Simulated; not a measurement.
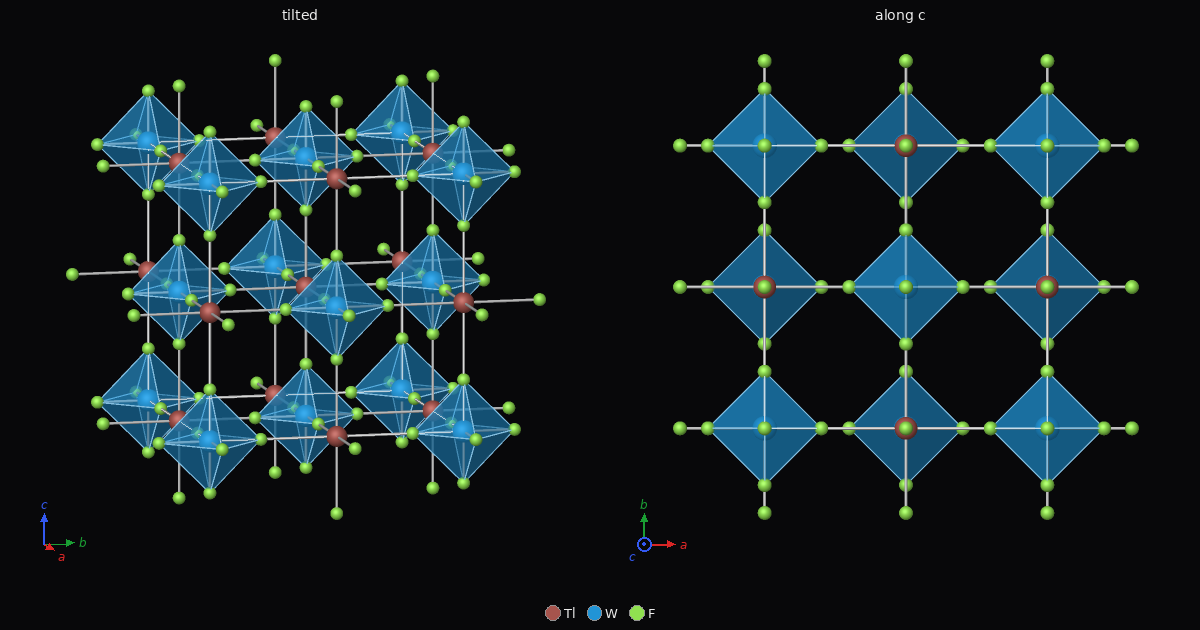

Drawn in the polyhedral manner and seen slightly off an axis and along the c axis. The edges of the conventional unit cell are marked. Some neighbours outside the box are added.

TlWF$_{6}$, space group Fm-3m (No. 225), a = 9.543 Å, b = 9.543 Å, c = 9.543 Å, α = 90.00°, β = 90.00°, γ = 90.00°. The initial geometry was a structure type filled with these elements by a generator (whether the compound takes this form wasn't checked). Earlier steps of the study may have refined or changed the cell and positions. It went into a calculation with the program.

This one geometry was computed with an electronic-structure code (DFT, plane waves, PAW) at three levels of theory: r2SCAN, PBE and PBE+U (U_eff = 6.20 eV on W d).

Which level gives the highest pressure at this volume, and what does that say about its equilibrium volume?

Highest: PBE (0.0 GPa) and PBE+U (U_eff = 6.20 eV on W d) (0.3 GPa), which points to the largest equilibrium volume. Lowest, with the smallest volume: r2SCAN (-1.8 GPa). Levels within 0.5 GPa of each other can't be told apart.

How does the band gap change with the level of theory?

All levels give a metal.

Collect the results in a table.

| level | cutoff (eV) | k-mesh of the run's cell | gap (eV) | pressure (GPa) |
| --- | --- | --- | --- | --- |
| r2SCAN | 500 | 8×8×8 | metal | -1.8 |
| PBE | 420 | 8×8×8 | metal | 0.0 |
| PBE+U (U_eff = 6.20 eV on W d) | 420 | 8×8×8 | metal | 0.3 |

Gaps are taken on the k-mesh, the band path or extra points of each run.

Cost: 3 timed runs behind this (inputs of 8 atoms) took 53 to 56 s of wall time each, on 4 threads of Arm Neoverse V1. Of these: PBE+U single point, 55 s; r2SCAN single point, 56 s. Launch command: `dft run input.yaml --threads 4 --pin off --max-ram 8192MiB --backend cpu --events-out ev --progress --plain --runs-dir out`. Each time covers all that its run computed. The hosts were shared, and the program was a development build.
